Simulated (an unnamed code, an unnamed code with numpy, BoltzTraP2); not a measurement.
## BiB2As (invented, CuAu-ordered zincblende type): hole mobility, acoustic against temperature, fitted and tested on a withheld row

System: BiB2As (invented, CuAu-ordered zincblende type), 1 As, 1 Bi and 2 B in the cell, space group P-4m2. Cell as run: a = 3.595, b = 3.595, c = 5.152 Å, angles 90.0, 90.0, 90.0°, 4 atoms. From the study “BiB2As (invented, CuAu-ordered zincblende type): polar coupling, polarons and model mobilities”.

Method: DFT PBEsol, scalar-relativistic, plane waves, PAW (unnamed code). Settings shared by all rows: cutoff 420 eV. The relaxation-time mobilities include in-scattering, computed again from the inputs after a first pass without it. Two models stand side by side: the polaron model dresses the carrier and counts polar modes alone, while the relaxation-time model keeps the bare mass and adds acoustic and impurity scattering, so their mobilities need not agree. Hellwarth's formula also reads low where kT is well under the phonon energy, by about 3kT/2ħω. These are closed-form models on parabolic, isotropic bands, good for trends.

Models at n = N_ionised = 1e16 cm^-3; no intervalley or optical deformation scattering.

Results; the value marked ? is withheld:

| temperature (K) | hole mobility, acoustic (cm²/Vs) |
| --- | --- |
| 100 | 78400 |
| 150 | 42700 |
| 200 | 27700 |
| 300 | ? |
| 400 | 9800 |
| 500 | 7010 |
| 700 | 4230 |

Q: Fit the rows given and predict the hole mobility, acoustic at temperature = 300 K.

**Law.** Phonon-limited mobilities often follow a power of the temperature over a limited range, a straight line of ln μ against ln T. Only rows from 200 K up are used. In symbols, ln μ = c0 + c1 ln T, with hole mobility, acoustic in cm²/Vs.

**Fit.** Least squares on 4 rows: the means are 6.01388 for ln T and 9.1561 for ln μ; the sums about the means are Sxx = 0.841449 and Sxy = -1.26212. So c1 = Sxy/Sxx = -1.4999 and c0 = 9.1561 − c1 × 6.01388 = 18.177.

| temperature (K) | ln T | ln μ | computed | fit | computed − fit |
| --- | --- | --- | --- | --- | --- |
| 200 | 5.2983 | 10.2292 | 27700 | 27724.7 | -24.7 |
| 400 | 5.9915 | 9.1901 | 9800 | 9802.1 | -2.1 |
| 500 | 6.2146 | 8.8551 | 7010 | 7014.4 | -4.4 |
| 700 | 6.5511 | 8.3500 | 4230 | 4234.4 | -4.4 |

The exponent is c1 = -1.5, so μ goes as T^-1.5 over this range. This recovers the T^(−3/2) law that the deformation-potential formula has built in.

**Prediction.** At temperature = 300 K, ln T = 5.7038, the fit gives ln μ = 9.6219, so the law predicts 15091.2 cm²/Vs. The computed value is 15100 cm²/Vs, 8.8 above the prediction (0.1 % of it). The row lies between fitted rows, so this is an interpolation.

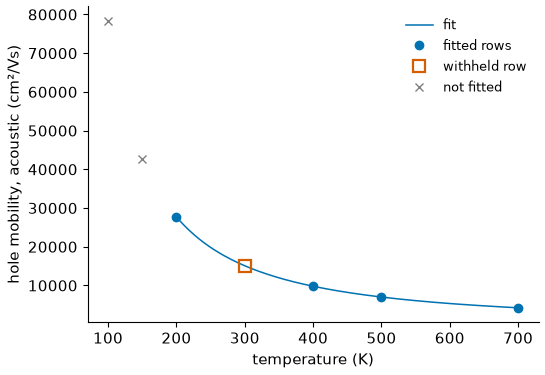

The rows, the fitted law and the withheld row.

Measured cost of this study's runs, whether or not they are used above (BiB2As, 4 atoms), all on 2 threads of Intel Xeon Platinum 8375C at 2.90GHz (Ice Lake), shared host:

| program | run | level | k-mesh | cutoff | dense mesh | runs | wall time |
| --- | --- | --- | --- | --- | --- | --- | --- |
| unnamed code | SCF | PBEsol | 6×6×4 | 420 eV | – | 1 | 1.8 s |
| unnamed code | cell relaxation | PBEsol | 6×6×4 | 420 eV | – | 1 | 13 s |
| unnamed code | cell relaxation | PBEsol | 10×10×8 | 420 eV | – | 2 | 31 to 37 s each |
| unnamed code | SCF | PBEsol, spin-orbit | 10×10×8 | 420 eV | – | 1 | 33 s |
| unnamed code | SCF, dense-mesh levels and bands, from a saved state | PBEsol | 10×10×8 | 420 eV | 16×16×12 | 1 | 29 s |
| unnamed code | SCF and states at listed k-points, from a saved state | PBEsol | 10×10×8 | 420 eV | – | 3 | 8.9 to 20 s each |
| BoltzTraP2 | BoltzTraP2 interpolation and integration | PBEsol | – | – | 16×16×12 | 1 | 9.9 s |
| unnamed code | relaxation of atoms and states at listed k-points | PBEsol | 8×8×6 | 420 eV | – | 6 | 9.6 to 29 s each |
| unnamed code | SCF | PBEsol | 8×8×6 | 420 eV | – | 2 | 2.9 to 8.2 s each |
| unnamed code | DFPT phonons | PBEsol | 10×10×8 | 420 eV | – | 1 | 5.1 min |

[Hosts, paths, dates, database ids (printed as entryN), source tags and the programs' standing remarks are cut or masked in the printed files.]
